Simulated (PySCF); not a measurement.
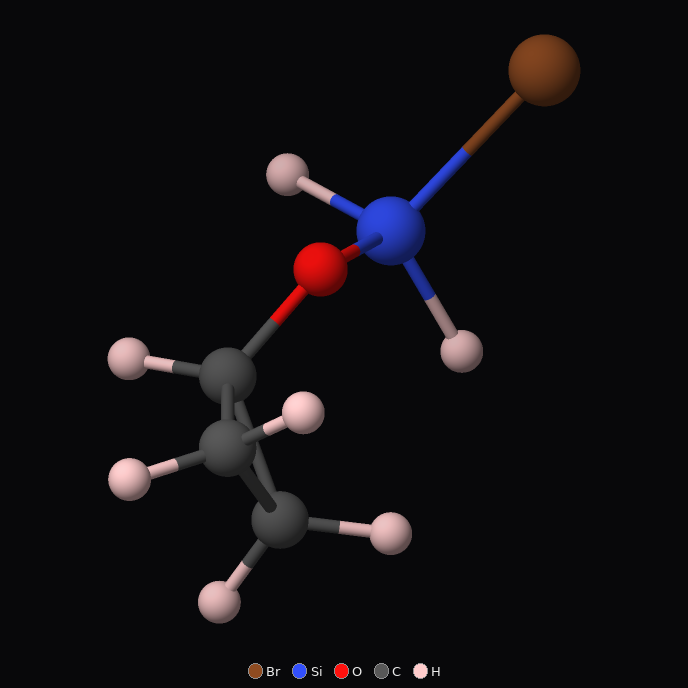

The geometry was computed by an optimisation with PBE0-D3(BJ)/def2-SVP. No frequency run is at hand to confirm it as a minimum.

Give the formula.

C3H7BrOSi, 13 atoms: 3 carbon, 7 hydrogen, 1 bromine, 1 oxygen and 1 silicon.

What is the point group of this geometry?

C1.

The PBE0-D3(BJ)/def2-SVP geometry optimisation behind this (13 atoms in its input) needed 2.2 min of wall time on one thread (processor not recorded).
